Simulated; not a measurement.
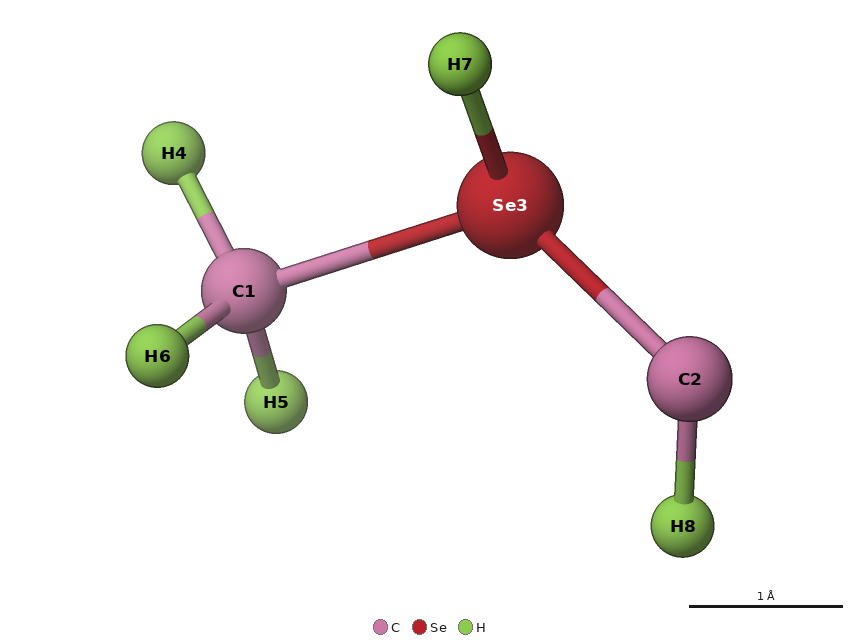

Numbered structure. The species has charge +1 and is a spin singlet. Computed geometry: PBE0-D4/def2-TZVP optimisation. No frequency run is at hand to confirm it as a minimum.

### Describe the coordination of atom 3.

Se3 has 3 neighbours (C1 at 1.96, C2 at 1.82, H7 at 1.47 Å); the arrangement is trigonal pyramidal.

### What is the geometry at C1?

C1 has 4 neighbours (Se3 at 1.96, H4 at 1.09, H5 at 1.09, H6 at 1.09 Å); the arrangement is tetrahedral.

### How are the neighbours of atom 2 arranged?

C2 has 2 neighbours (Se3 at 1.82, H8 at 1.11 Å); the arrangement is bent.

The PBE0-D4/def2-TZVP run behind this (8 atoms in its input) took 88 s of wall time on 2 threads of Intel Xeon Platinum 8259CL. The host was shared, and the program was a development build.
